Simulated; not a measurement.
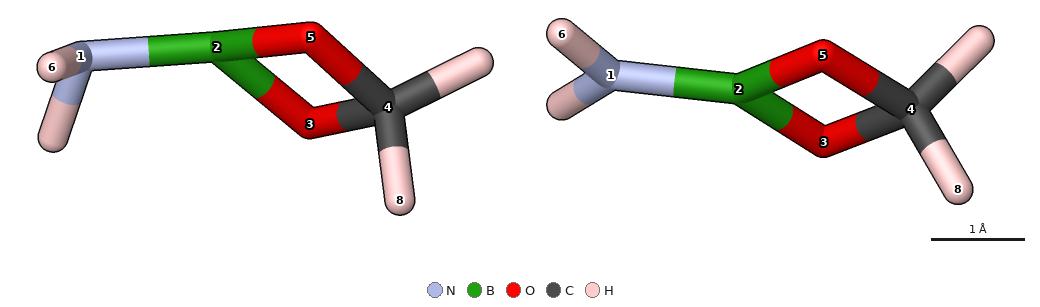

Two geometries of CH4BNO2, drawn at one scale. One is the start of a relaxation, the other its converged end. Style: stick. Shown from a free direction.

Level of theory: RKS PBE0/def2-SVP. Set-up: no spin polarisation; force threshold 0.015 eV/Å; at most 40 steps.

Which of the two is the end point?

Answer. The right one is the relaxed one. The run prepares an end point of a later path (inversion) calculation, from a guessed geometry. The largest move after the best rigid fit is that of the B atom, 0.51 Å. Largest moves by element: B 0.51 Å, H 0.43 Å, N 0.27 Å, O 0.26 Å, C 0.05 Å. Some distances before and after: H–N 1.112 → 1.009 Å, B–O 1.485 → 1.394 Å, C–O 1.331 → 1.417 Å, B–N 1.475 → 1.393 Å. Bond angles that change, for instance: B–N–H 107.0° → 122.4°, O–B–O 85.1° → 97.4°, B–N–H 110.2° → 122.4°. After 6 accepted moves (7 points after the start) the energy has fallen by 142.7 kJ/mol. Largest force component: 4 eV/Å at the start, 0.0067 eV/Å at the end. The line search rejected the trial step at point 4 of the run. Cost: 34 s on 1 thread of Arm Neoverse V2, with other jobs on the host, peak memory 0.17 GiB.
